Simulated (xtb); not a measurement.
# Run report: BSiPH$_{6}$O, frequency calculation (part 2 of 2)

The same run, continued: BSiPH$_{6}$O, SMILES BP[SiH2]O; GFN2-xTB (xtb 6.7.1 later snapshot). The geometry was optimised with GFN2-xTB.

Geometry of the input (Å):
```
B  -2.0177  0.1859  -0.6517
P  -0.2640  -0.0785  -1.0675
Si 0.8573  -0.2339  0.8566
O  2.4437  -0.1946  0.5293
H  -2.6434  1.0138  -1.1893
H  -2.5348  -0.5776  0.0694
H  0.1586  1.1438  -1.5461
H  0.4565  -1.5104  1.4512
H  0.7200  0.8946  1.7706
H  2.8238  -0.6431  -0.2226
```

**The program's output, continued**
```
 ---------------------------------------------------------------------------
     #   Z sym  total        # sym  WBO       # sym  WBO       # sym  WBO
 ---------------------------------------------------------------------------
     1   5      3.317 --     2      1.265     5      0.972     6      0.968
     2  15      3.194 --     1      1.265     7      0.944     3      0.837
     3  14      3.929 --     4      1.234     9      0.872     8      0.867
                             2      0.837
     4   8      2.208 --     3      1.234    10      0.877
     5   1      0.989 --     1      0.972
     6   1      0.987 --     1      0.968
     7   1      0.999 --     2      0.944
     8   1      0.996 --     3      0.867
     9   1      0.998 --     3      0.872
    10   1      0.900 --     4      0.877
 ---------------------------------------------------------------------------

Topologies differ in total number of bonds
Writing topology from bond orders to xtbtopo.mol

molecular dipole:
                 x           y           z       tot (Debye)
Molecule has no symmetry elements
It seems to be the C1 point group
 q only:        0.583      -0.204       0.358
   full:        0.330      -0.049       0.087       0.877
molecular quadrupole (traceless):
                xx          xy          yy          xz          yz          zz
 q only:       -0.445      -2.260       0.785      -3.257       0.371      -0.340
  q+dip:       -1.161      -2.556       2.820      -4.697      -0.625      -1.660
   full:       -0.483      -2.731       1.704      -4.057       0.009      -1.221

           -------------------------------------------------
          |               Frequency Printout                |
           -------------------------------------------------
 projected vibrational frequencies (cm⁻¹)
eigval :       -0.00    -0.00    -0.00     0.00     0.00     0.00
eigval :       51.49   112.72   183.38   257.38   278.58   463.08
eigval :      475.57   560.59   594.20   687.11   728.20   760.21
eigval :      769.49   795.66   815.88   867.70   908.67  1164.10
eigval :     2234.33  2283.52  2344.66  2626.91  2669.97  3649.14
 reduced masses (amu)
    1:      3.82    2:      7.98    3:      7.62    4:      5.13    5:      5.29    6:      5.57
    7:      3.28    8:      3.51    9:      2.70   10:      1.25   11:      1.23   12:      1.18
   13:      6.82   14:      1.12   15:      1.06   16:      1.11   17:      1.14   18:      1.22
   19:      1.22   20:      1.20   21:      3.06   22:      1.22   23:      7.95   24:      1.19
   25:      1.04   26:      1.04   27:      1.04   28:      1.05   29:      1.12   30:      1.07
 IR intensities (km·mol⁻¹)
    1:      0.17    2:      0.02    3:      0.04    4:      0.01    5:      0.08    6:      0.09
    7:      0.40    8:      0.37    9:     19.53   10:    120.63   11:      6.82   12:     48.31
   13:     29.33   14:     37.49   15:     16.94   16:    222.92   17:     27.77   18:     38.03
   19:    374.34   20:    441.69   21:      8.46   22:      2.91   23:    152.67   24:     99.00
   25:    225.05   26:    180.63   27:    166.12   28:    107.35   29:    116.16   30:     36.95
 Raman intensities (Ä⁴*amu⁻¹)
    1:      0.00    2:      0.00    3:      0.00    4:      0.00    5:      0.00    6:      0.00
    7:      0.00    8:      0.00    9:      0.00   10:      0.00   11:      0.00   12:      0.00
   13:      0.00   14:      0.00   15:      0.00   16:      0.00   17:      0.00   18:      0.00
   19:      0.00   20:      0.00   21:      0.00   22:      0.00   23:      0.00   24:      0.00
   25:      0.00   26:      0.00   27:      0.00   28:      0.00   29:      0.00   30:      0.00
 output can be read by thermo (or use thermo option).
 writing <g98.out> molden fake output.
 recommended (thermochemical) frequency scaling factor: 1.0
           -------------------------------------------------
          |             Thermodynamic Functions             |
           -------------------------------------------------

c1  symmetry found (for desy threshold:  0.10E+00) used in thermo

          ...................................................
          :                      SETUP                      :
          :.................................................:
          :  # frequencies                          24      :
          :  # imaginary freq.                       0      :
          :  linear?                             false      :
          :  only rotor calc.                    false      :
          :  symmetry                               c1      :
          :  rotational number                       1      :
          :  scaling factor                  1.0000000      :
          :  rotor cutoff                   50.0000000 cm⁻¹ :
          :  imag. cutoff                  -20.0000000 cm⁻¹ :
          :.................................................:

    mode    ω/cm⁻¹     T·S(HO)/kcal·mol⁻¹    T·S(FR)/kcal·mol⁻¹   T·S(vib)
   ------------------------------------------------------------------------
       1     51.49    -1.41903 ( 52.93%)    -1.04730 ( 47.07%)    -1.24404
       2    112.72    -0.96049 ( 96.27%)    -0.81548 (  3.73%)    -0.95508
       3    183.38    -0.68388 ( 99.45%)    -0.67142 (  0.55%)    -0.68381
       4    257.38    -0.50074 ( 99.86%)    -0.57104 (  0.14%)    -0.50084
       5    278.58    -0.45986 ( 99.90%)    -0.54760 (  0.10%)    -0.45995
   ------------------------------------------------------------------------

   temp. (K)  partition function   enthalpy   heat capacity  entropy
                                   cal/mol     cal/K/mol   cal/K/mol   J/K/mol
 298.15  VIB   60.1                 2874.077     19.145     17.174
         ROT  0.117E+06              888.727      2.981     26.164
         INT  0.700E+07             3762.805     22.126     43.338
         TR   0.270E+26             1481.212      4.968     39.467
         TOT                        5244.0173    27.0939    82.8050   346.4561

       T/K    H(0)-H(T)+PV         H(T)/Eh          T*S/Eh         G(T)/Eh
   ------------------------------------------------------------------------
    298.15    0.835687E-02    0.682329E-01    0.393433E-01    0.288896E-01
   ------------------------------------------------------------------------

         :::::::::::::::::::::::::::::::::::::::::::::::::::::
         ::                  THERMODYNAMIC                  ::
         :::::::::::::::::::::::::::::::::::::::::::::::::::::
         :: total free energy         -12.617994383750 Eh   ::
         ::.................................................::
         :: total energy              -12.646883943903 Eh   ::
         :: zero point energy           0.059876017189 Eh   ::
         :: G(RRHO) w/o ZPVE           -0.030986457035 Eh   ::
         :: G(RRHO) contrib.            0.028889560153 Eh   ::
         :::::::::::::::::::::::::::::::::::::::::::::::::::::

           -------------------------------------------------
          | TOTAL ENERGY              -12.646883943903 Eh   |
          | TOTAL ENTHALPY            -12.578651053219 Eh   |
          | TOTAL FREE ENERGY         -12.617994383750 Eh   |
          | GRADIENT NORM               0.000048673624 Eh/α |
          | HOMO-LUMO GAP               3.081852330083 eV   |
           -------------------------------------------------

------------------------------------------------------------------------
------------------------------------------------------------------------
 total:
 *  cpu-time:     0 d,  0 h,  0 min,  0.339 sec
 * ratio c/w:     1.000 speedup
 SCF:
 *  cpu-time:     0 d,  0 h,  0 min,  0.008 sec
 * ratio c/w:     1.000 speedup
 analytical hessian:
 *  cpu-time:     0 d,  0 h,  0 min,  0.320 sec
 * ratio c/w:     1.000 speedup
```

**File vibspectrum**
```
$vibrational spectrum
#  mode     symmetry     wave number   IR intensity    selection rules
#                         cm**(-1)      (km*mol⁻¹)        IR
     1                      -0.00         0.00000          -
     2                      -0.00         0.00000          -
     3                      -0.00         0.00000          -
     4                       0.00         0.00000          -
     5                       0.00         0.00000          -
     6                       0.00         0.00000          -
     7        a             51.49         0.39880         YES
     8        a            112.72         0.37222         YES
     9        a            183.38        19.52965         YES
    10        a            257.38       120.63182         YES
    11        a            278.58         6.82196         YES
    12        a            463.08        48.30835         YES
    13        a            475.57        29.33370         YES
    14        a            560.59        37.48853         YES
    15        a            594.20        16.93763         YES
    16        a            687.11       222.92206         YES
    17        a            728.20        27.76567         YES
    18        a            760.21        38.03065         YES
    19        a            769.49       374.34064         YES
    20        a            795.66       441.69163         YES
    21        a            815.88         8.46141         YES
    22        a            867.70         2.90998         YES
    23        a            908.67       152.67102         YES
    24        a           1164.10        98.99922         YES
    25        a           2234.33       225.04530         YES
    26        a           2283.52       180.63464         YES
    27        a           2344.66       166.12317         YES
    28        a           2626.91       107.35201         YES
    29        a           2669.97       116.16188         YES
    30        a           3649.14        36.94576         YES
$end
```

**Standard error**
```
normal termination of xtb
```

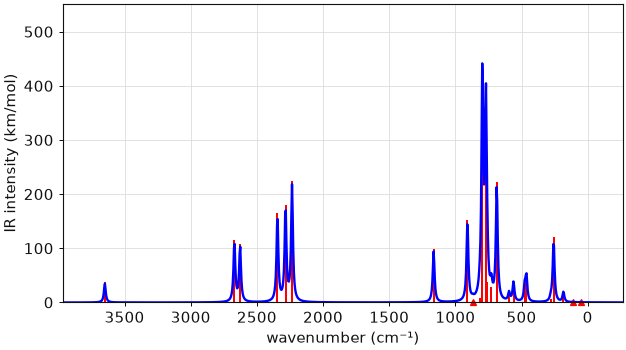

Figure 1. Harmonic infrared spectrum, unscaled: sticks (degenerate modes added up, dark ones marked on the axis) with a Lorentzian envelope of 16 cm⁻¹ full width, scaled to the tallest stick. 24 modes from 51 to 3649 cm⁻¹, none imaginary. The strongest line is at 796 cm⁻¹ (442 km/mol).

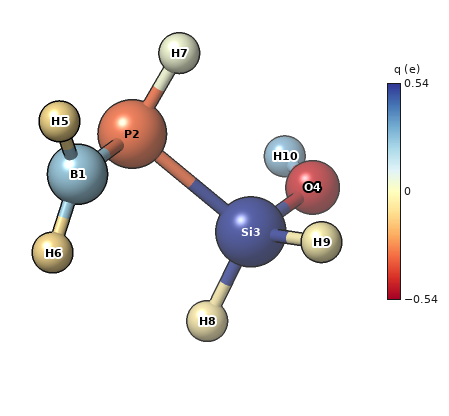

Figure 2. Mulliken charges, as the colour of each atom (ball-and-stick view, seen at a tilt; atoms are numbered from 1 in the order of the input). By element: B +0.25, P −0.32, Si +0.52, O −0.46 and H −0.11 to +0.32 e.

**Key numbers**

```json
{"quantity": "outcome", "value": "converged"}
{"quantity": "electrons treated", "value": "24"}
{"quantity": "total energy", "value": "−12.646884 hartree"}
{"quantity": "dispersion energy", "value": "−0.006011 hartree"}
{"quantity": "basis functions", "value": "34"}
{"quantity": "HOMO", "value": "−10.01 eV"}
{"quantity": "LUMO", "value": "−6.93 eV"}
{"quantity": "zero-point energy", "value": "0.059876 hartree"}
{"quantity": "dipole moment", "value": "0.88 D"}
{"quantity": "wavenumbers, lowest and highest", "value": "51 and 3649 cm⁻¹"}
{"quantity": "peak memory", "value": "0.074 GiB"}
```

**Notes**

Settings chosen away from the usual ones: method = gfn2-xtb; task = frequencies; x = {"hess_scc_accuracy": 1}; geo = {"prev": "A"}.
